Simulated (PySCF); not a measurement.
## Excited-state calculation of C₂H₅F₃OSi

System: C₂H₅F₃OSi, SMILES FC(F)(F)CO[SiH3].
Method: TDDFT PBE0/def2-SVPD, vertical, gas phase, core orbitals frozen in the response (PySCF 2.14.0).

The geometry comes from this level: GFN2-xTB.

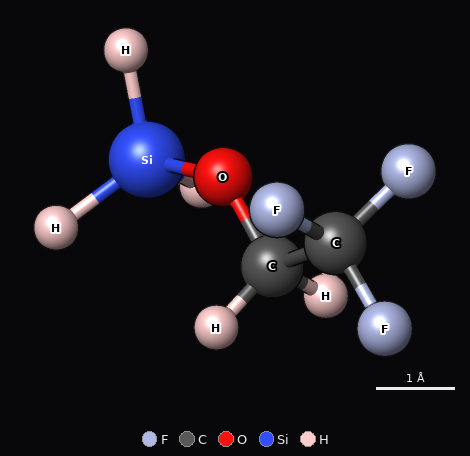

*The input geometry (ball-and-stick view, seen at an oblique angle).*

Bond lengths as drawn: C–C 1.53 Å, C–F 1.33 to 1.34 Å, C–H 1.10 Å, C–O 1.38 Å, H–Si 1.45 to 1.47 Å and O–Si 1.63 Å.

Key numbers:

| quantity | value |
| --- | --- |
| outcome | converged |
| total energy | −742.510617 hartree |
| HOMO | −8.80 eV |
| LUMO | −0.29 eV |
| dipole moment | 2.92 D |
| mean polarisability | 57.60 a.u. |
| lowest singlet excitation | 7.01 eV |
| hardware | 1 CPU thread, shared host |
| wall time | 28 s |
| peak memory | 0.79 GiB |

Input:
```
{"job": {"kind": "uv", "xc": "PBE0", "basis": "def2-SVPD", "nstates": 6, "ntriplets": 2}, "charge": 0, "multiplicity": 1}
F     -2.886952    -0.182631    -0.451369
C     -1.825133    -0.177182     0.374030
F     -1.856935    -1.328745     1.048188
F     -2.029690     0.803368     1.256313
C     -0.530594     0.004326    -0.413878
O      0.530922     0.001062     0.462601
Si     2.124029     0.158164     0.135751
H     -0.608464     0.953755    -0.959769
H     -0.467448    -0.820006    -1.136284
H      2.620068     0.062100     1.494041
H      2.373685     1.439699    -0.528745
H      2.557709    -0.914597    -0.762776
```

The first line tells a small driver script what to run in PySCF; the rest is the geometry in Å.

Run as:
```bash
OMP_NUM_THREADS=1 python <driver script> task.json out
```

What the program printed:
```
coarse grid: 11240 points
cycle   1  E = -742.2389184644  dE =  9.889e-01  |g| = 9.795e-01  |ddm| = 4.061e+00
cycle   2  E = -742.0160590064  dE =  2.229e-01  |g| = 1.511e+00  |ddm| = 2.087e+00
cycle   3  E = -742.4081608966  dE = -3.921e-01  |g| = 8.931e-02  |ddm| = 1.290e+00
cycle   4  E = -742.4090571374  dE = -8.962e-04  |g| = 5.967e-02  |ddm| = 1.493e-01
cycle   5  E = -742.4096769228  dE = -6.198e-04  |g| = 9.892e-03  |ddm| = 5.226e-02
cycle   6  E = -742.4096931201  dE = -1.620e-05  |g| = 2.041e-03  |ddm| = 1.065e-02
cycle   7  E = -742.4096939644  dE = -8.442e-07  |g| = 4.053e-04  |ddm| = 2.657e-03
final grid: 107224 points
cycle   8  E = -742.5106031174  dE = -2.653e-05  |g| = 8.746e-03  |ddm| = 6.235e-02
cycle   9  E = -742.5105885024  dE =  1.461e-05  |g| = 1.272e-02  |ddm| = 1.667e-02
cycle  10  E = -742.5106169289  dE = -2.843e-05  |g| = 7.419e-04  |ddm| = 1.015e-02
cycle  11  E = -742.5106170490  dE = -1.201e-07  |g| = 2.348e-04  |ddm| = 1.022e-03
cycle  12  E = -742.5106170586  dE = -9.604e-09  |g| = 7.924e-05  |ddm| = 2.401e-04
cycle  13  E = -742.5106170595  dE = -9.732e-10  |g| = 1.640e-05  |ddm| = 6.980e-05
```

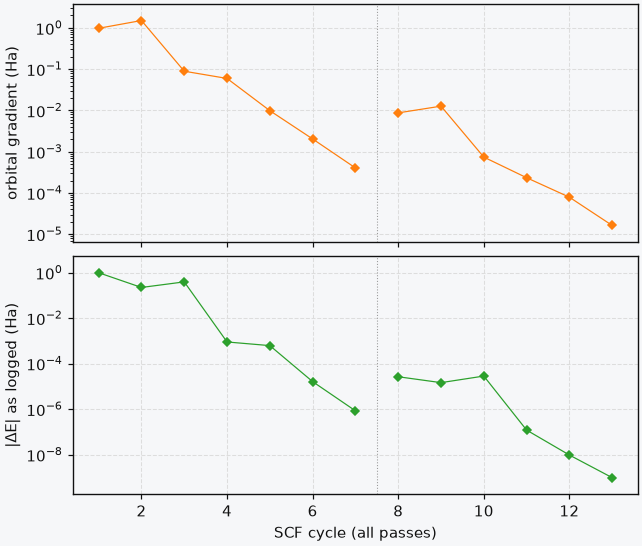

*Convergence of the self-consistent field: orbital gradient and size of the energy change against the SCF cycle. The dotted line marks the change from a coarse to the final integration grid.*

The first 7 cycles use a coarse grid, the final grid takes over at cycle 8, and the field converges after 13 cycles in all.

```
converged SCF energy = -742.5106170595

Static polarisability (au): isotropic 57.597, principal 53.188 54.535 65.067

Singlet excitations
state   eV       nm        f      main configurations
  1   7.0137    176.8   0.00152   H->L 0.99
  2   7.7337    160.3   0.02043   H-1->L 0.97
  3   8.2613    150.1   0.06041   H->L+1 0.98
  4   8.4898    146.0   0.00803   H->L+2 0.93
  5   8.8325    140.4   0.00986   H-3->L 0.79, H->L+3 0.17
  6   8.8474    140.1   0.00140   H-2->L 0.77, H-1->L+1 0.10

Triplet excitations (Tamm-Dancoff, eV): 6.6543 7.2665
```

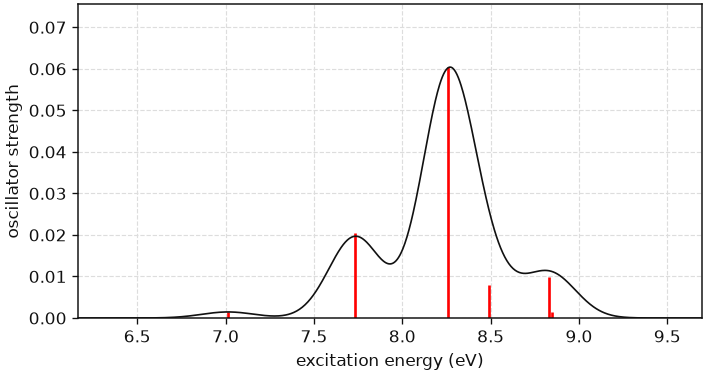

*Computed excitations as sticks (degenerate states added up, dark ones marked on the axis), with a Gaussian envelope of 0.35 eV full width at half maximum, scaled to the tallest.*

Of the 6 states the lowest lies at 7.01 eV (f = 0.002); the strongest line is at 8.26 eV, or 150 nm (f = 0.060).

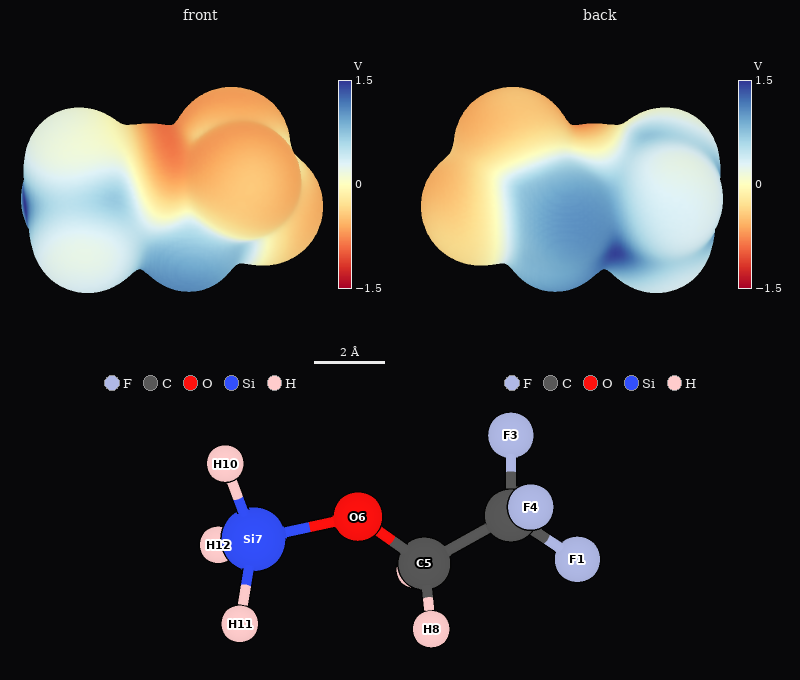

*The molecular electrostatic potential painted on the density surface at 0.001 e/bohr³, seen at a tilt and from behind; red is negative and blue positive. The bare structure is drawn below in the same view.*

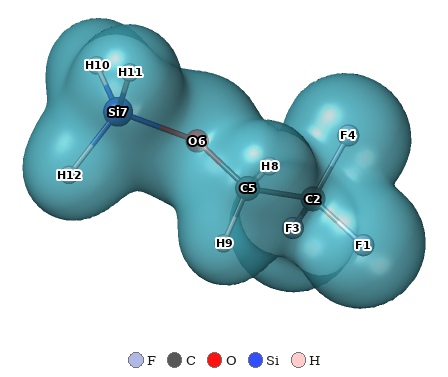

*Isosurface of the electron density at 0.1 e/Å³ (cyan), seen at an oblique angle.*

At this value the surface is in one piece. On the grid the lowest density along these lines, outside the cores, is 1.9 e/Å³ (C–F, 1.33 Å), 1.8 e/Å³ (C–O, 1.38 Å), 1.8 e/Å³ (C–C, 1.53 Å) and 0.93 e/Å³ (Si–O, 1.63 Å).

Hardware used: one thread of Arm Neoverse V1. The machine was shared with other jobs.
